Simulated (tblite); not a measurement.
Run report: C$_{6}$H$_{14}$Si, saddle-point search

- system: C$_{6}$H$_{14}$Si
- method: GFN2-xTB saddle search (eigenvector following) and harmonic vibrations, gas phase (tblite 0.8.0)

The run did not end well.

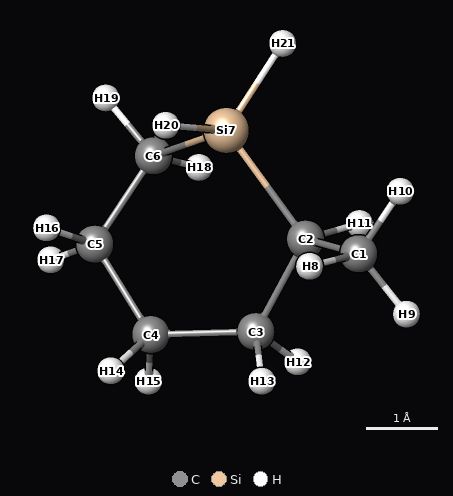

*The starting structure (ball-and-stick view, seen at a tilt; atoms are numbered from 1 in the order of the input).*

## Input
```
{"job": {"xc": "GFN2-xTB", "basis": "xTB", "kind": "saddle"}, "charge": 0, "multiplicity": 1}
C      2.485684    -0.335668     0.272101
C      1.142770    -0.027741    -0.388508
C      0.224631    -1.272488    -0.356287
C     -1.256103    -1.207397     0.109125
C     -2.011215     0.128088     0.270985
C     -1.394848     1.337813    -0.422371
Si     0.348259     1.568419     0.272323
H      2.360564    -0.508011     1.339066
H      2.943230    -1.223128    -0.166291
H      3.170396     0.500713     0.142305
H      1.359705     0.181176    -1.443897
H      0.223378    -1.697534    -1.362737
H      0.710537    -2.012755     0.283166
H     -1.319419    -1.719400     1.071404
H     -1.819965    -1.824553    -0.593064
H     -2.094657     0.361837     1.335320
H     -3.031173    -0.018498    -0.097545
H     -1.362338     1.174114    -1.499899
H     -2.031748     2.203823    -0.247507
H      0.316233     1.638304     1.738303
H      1.036080     2.752886    -0.255992
```

The first line tells a small driver script what to run in tblite; the rest is the geometry in Å.

Command:
```bash
OMP_NUM_THREADS=1 python <driver script> task.json out
```

## The program's output
```
step      E/eV     max force
  0    -590.40086   0.0519
  1    -590.39722   0.0315
  2    -590.39464   0.0961
  3    -590.39741   0.0248
  4    -590.40034   0.0634
  5    -590.39831   0.0267
  6    -590.39958   0.0307
  7    -590.40130   0.0359
  8    -590.40349   0.0421
  9    -590.40612   0.0473
 10    -590.40920   0.0525
 11    -590.41261   0.0561
 12    -590.41643   0.0619
 13    -590.42067   0.0670
 14    -590.42533   0.0722
 15    -590.43041   0.0762
 16    -590.43573   0.0804
 17    -590.44134   0.0851
 18    -590.44738   0.0884
 19    -590.45379   0.0922
 20    -590.46065   0.0994
 21    -590.46729   0.0992
 22    -590.47663   0.1031
 23    -590.48784   0.1082
 24    -590.49699   0.1145
 25    -590.50681   0.1152
 26    -590.52024   0.1111
 27    -590.53534   0.1194
 28    -590.53973   0.1126
 29    -590.56070   0.1189
 30    -590.57702   0.1105
 31    -590.60220   0.1208
 32    -590.62023   0.1489
 33    -590.63320   0.1417
 34    -590.64253   0.2277
 35    -590.64886   0.1468
 36    -590.66816   0.1277
 37    -590.68463   0.1752
 38    -590.69900   0.1796
 39    -590.70770   0.2430
 40    -590.72004   0.1856
 41    -590.73272   0.0944
 42    -590.73979   0.1866
 43    -590.73668   0.0370
 44    -590.74165   0.0260
 45    -590.74788   0.0971
 46    -590.74401   0.0182
 47    -590.74756   0.0254
 48    -590.75085   0.0339
 49    -590.75395   0.0407
 50    -590.75692   0.0335
 51    -590.76060   0.0180
 52    -590.76526   0.0604
 53    -590.76256   0.0120
 54    -590.76519   0.0236
 55    -590.76769   0.0329
 56    -590.77011   0.0168
 57    -590.77323   0.0277
 58    -590.77624   0.0412
 59    -590.77900   0.0962
 60    -590.77651   0.0357
 61    -590.77825   0.0105
 62    -590.78018   0.0249
 63    -590.78207   0.0323
 64    -590.78370   0.0377
 65    -590.78524   0.0448
 66    -590.78659   0.0276
 67    -590.78842   0.0269
 68    -590.78972   0.0311
 69    -590.78985   0.0454
 70    -590.78995   0.0123
lowest wavenumbers (cm-1): -97.9 72.8 232.5 252.0 283.5 298.6
```

## Trajectory as extended XYZ (Å, eV, eV/Å), 5 of the 12 frames kept, from step=0 to step=70
```
21
Properties=species:S:1:pos:R:3:forces:R:3 step=0 energy=-590.40086
C     2.4857   -0.3357    0.2721   -0.0110   0.0000   0.0090
C     1.1428   -0.0277   -0.3885    0.0250   0.0040   0.0250
C     0.2246   -1.2725   -0.3563   -0.0050   0.0300  -0.0420
C    -1.2561   -1.2074    0.1091    0.0230  -0.0080   0.0380
C    -2.0112    0.1281    0.2710    0.0010  -0.0090  -0.0210
C    -1.3948    1.3378   -0.4224   -0.0050   0.0060  -0.0040
Si    0.3483    1.5684    0.2723    0.0030  -0.0110   0.0010
H     2.3606   -0.5080    1.3391    0.0020  -0.0020  -0.0030
H     2.9432   -1.2231   -0.1663    0.0030   0.0260   0.0020
H     3.1704    0.5007    0.1423   -0.0160  -0.0180   0.0150
H     1.3597    0.1812   -1.4439   -0.0030  -0.0170   0.0040
H     0.2234   -1.6975   -1.3627    0.0130   0.0020  -0.0020
H     0.7105   -2.0128    0.2832   -0.0100  -0.0070  -0.0160
H    -1.3194   -1.7194    1.0714   -0.0090   0.0040   0.0240
H    -1.8200   -1.8246   -0.5931   -0.0090  -0.0020  -0.0250
H    -2.0947    0.3618    1.3353    0.0220   0.0090  -0.0070
H    -3.0312   -0.0185   -0.0975    0.0040   0.0010   0.0250
H    -1.3623    1.1741   -1.4999   -0.0230   0.0040  -0.0040
H    -2.0317    2.2038   -0.2475   -0.0130   0.0100  -0.0180
H     0.3162    1.6383    1.7383    0.0180  -0.0070  -0.0020
H     1.0361    2.7529   -0.2560   -0.0100  -0.0140  -0.0020
21
Properties=species:S:1:pos:R:3:forces:R:3 step=19 energy=-590.45379
C     2.5184   -0.3433    0.1602   -0.0050  -0.0080   0.0100
C     1.1258   -0.0300   -0.3795    0.0030   0.0000  -0.0030
C     0.2081   -1.2714   -0.3273   -0.0090   0.0050  -0.0240
C    -1.2226   -1.1681    0.2513    0.0090   0.0060   0.0300
C    -2.0681    0.1207    0.1158   -0.0070  -0.0100  -0.0100
C    -1.3588    1.3579   -0.4286   -0.0030  -0.0030   0.0010
Si    0.3348    1.5123    0.4013   -0.0010  -0.0040   0.0010
H     2.4851   -0.5645    1.2245   -0.0150  -0.0130   0.0070
H     2.9553   -1.1984   -0.3553   -0.0020  -0.0050   0.0090
H     3.1753    0.5120    0.0139   -0.0010  -0.0080   0.0200
H     1.2567    0.2234   -1.4392    0.0160   0.0070   0.0010
H     0.1447   -1.6897   -1.3343   -0.0450   0.0430  -0.0370
H     0.7096   -2.0261    0.2852   -0.0010  -0.0230  -0.0650
H    -1.1617   -1.4034    1.3157    0.0590   0.0650   0.0280
H    -1.7880   -1.9840   -0.2081    0.0130  -0.0150   0.0900
H    -2.4403    0.3725    1.1122   -0.0350  -0.0100  -0.0330
H    -2.9464   -0.0851   -0.5021    0.0270  -0.0220  -0.0350
H    -1.2263    1.2604   -1.5075    0.0030   0.0060   0.0020
H    -1.9977    2.2257   -0.2687   -0.0020  -0.0020   0.0030
H     0.2438    1.4492    1.8640    0.0000  -0.0060   0.0010
H     1.0523    2.7299    0.0064   -0.0040  -0.0020   0.0040
21
Properties=species:S:1:pos:R:3:forces:R:3 step=38 energy=-590.69900
C     2.5113   -0.3962    0.0642   -0.0010  -0.0060   0.0110
C     1.0942   -0.0608   -0.3892    0.0030  -0.0060  -0.0050
C     0.1597   -1.2857   -0.2950   -0.0020   0.0080  -0.0070
C    -1.1508   -1.0459    0.4558   -0.0100   0.0100   0.0080
C    -2.0587    0.0309   -0.1425   -0.0670   0.0560  -0.0050
C    -1.3789    1.4009   -0.3285   -0.0810   0.0450  -0.0730
Si    0.3350    1.4515    0.4908   -0.0180   0.0170  -0.0150
H     2.5278   -0.6865    1.1124   -0.0140   0.0000   0.0080
H     2.9248   -1.2149   -0.5250    0.0000  -0.0050   0.0190
H     3.1596    0.4694   -0.0567    0.0010  -0.0070   0.0140
H     1.1653    0.2201   -1.4471    0.0140  -0.0060   0.0000
H    -0.0731   -1.6534   -1.2973   -0.0110   0.0120  -0.0090
H     0.6874   -2.0900    0.2249   -0.0010  -0.0040  -0.0200
H    -0.9232   -0.7805    1.4910    0.0100   0.0000  -0.0110
H    -1.7093   -1.9868    0.4806    0.0050   0.0020   0.0070
H    -2.9144    0.1439    0.5334    0.0700  -0.0180  -0.0960
H    -2.4532   -0.3244   -1.1017    0.0690   0.0430   0.0910
H    -1.2249    1.5860   -1.3989   -0.0630  -0.0080   0.1680
H    -2.0356    2.2016    0.0227    0.0890  -0.1360  -0.0280
H     0.2973    1.3388    1.9557    0.0150   0.0130  -0.0350
H     1.0596    2.6819    0.1506   -0.0060  -0.0100  -0.0210
21
Properties=species:S:1:pos:R:3:forces:R:3 step=50 energy=-590.75692
C     2.4659   -0.4372    0.2073   -0.0040  -0.0020   0.0050
C     1.1300   -0.0912   -0.4468    0.0050  -0.0010  -0.0020
C     0.1507   -1.2808   -0.3856    0.0010  -0.0010  -0.0030
C    -1.1030   -1.0368    0.4535    0.0010   0.0000  -0.0010
C    -2.0386    0.0010   -0.1653   -0.0030   0.0040  -0.0040
C    -1.4583    1.4248   -0.2041   -0.0100   0.0150  -0.0040
Si    0.3710    1.4883    0.3057   -0.0040   0.0050  -0.0060
H     2.3297   -0.6785    1.2592   -0.0050   0.0010   0.0000
H     2.9302   -1.2929   -0.2829   -0.0020   0.0000   0.0080
H     3.1510    0.4055    0.1405   -0.0020  -0.0020   0.0060
H     1.3414    0.1151   -1.5018    0.0040  -0.0040   0.0030
H    -0.1673   -1.5501   -1.3961   -0.0010   0.0020  -0.0010
H     0.6733   -2.1487    0.0251   -0.0010   0.0000  -0.0050
H    -0.8201   -0.7242    1.4610    0.0020   0.0010  -0.0020
H    -1.6475   -1.9815    0.5440    0.0010   0.0000   0.0010
H    -2.9735    0.0033    0.4006    0.0040  -0.0020  -0.0080
H    -2.2812   -0.3249   -1.1800    0.0050   0.0040   0.0040
H    -1.5607    1.8312   -1.2115   -0.0100  -0.0010   0.0320
H    -2.0406    2.0837    0.4401    0.0160  -0.0220  -0.0020
H     0.5190    1.5077    1.7691    0.0060   0.0060  -0.0110
H     1.0286    2.6862   -0.2320   -0.0040  -0.0050  -0.0100
21
Properties=species:S:1:pos:R:3:forces:R:3 step=70 energy=-590.78995
C     2.2915   -0.5144    0.5069   -0.0030   0.0000   0.0000
C     1.2176   -0.0853   -0.4919    0.0050  -0.0010   0.0010
C     0.1568   -1.1804   -0.6520    0.0020  -0.0020   0.0000
C    -0.9619   -1.0811    0.3841    0.0010   0.0000   0.0000
C    -2.0155   -0.0475   -0.0098    0.0080  -0.0020  -0.0010
C    -1.4844    1.3913   -0.1226    0.0070   0.0040  -0.0020
Si    0.4064    1.5658    0.0286    0.0020   0.0060   0.0010
H     1.8574   -0.7089    1.4853    0.0030   0.0020  -0.0050
H     2.7899   -1.4237    0.1711   -0.0020   0.0030   0.0000
H     3.0426    0.2645    0.6193   -0.0010   0.0000   0.0000
H     1.7156    0.0420   -1.4588   -0.0020  -0.0010   0.0040
H    -0.2880   -1.1176   -1.6484    0.0010   0.0010   0.0030
H     0.6404   -2.1588   -0.5757   -0.0010   0.0010  -0.0010
H    -0.5402   -0.8268    1.3590   -0.0010   0.0000   0.0000
H    -1.4546   -2.0524    0.4816   -0.0010   0.0010   0.0000
H    -2.8260   -0.0817    0.7218   -0.0060  -0.0010   0.0080
H    -2.4411   -0.3530   -0.9687   -0.0060  -0.0040  -0.0100
H    -1.8051    1.8178   -1.0732    0.0000   0.0020   0.0000
H    -1.9466    2.0120    0.6449    0.0000   0.0020   0.0030
H     0.7645    1.8729    1.4225   -0.0020  -0.0020  -0.0080
H     0.8809    2.6652   -0.8241   -0.0030  -0.0080   0.0060
```

## Outcome

```json
{"quantity": "outcome", "value": "not converged"}
{"quantity": "total energy", "value": "−590.7899 eV"}
{"quantity": "point group", "value": "C1"}
{"quantity": "hardware", "value": "1 CPU thread, shared host"}
{"quantity": "wall time", "value": "11 s"}
{"quantity": "peak memory", "value": "0.2 GiB"}
```

## Diagnosis

The run did not converge. At least one of its steps failed, so the values that rest on that step are not results.

Hardware: one thread of AMD EPYC 9R45. The machine was shared with other jobs.
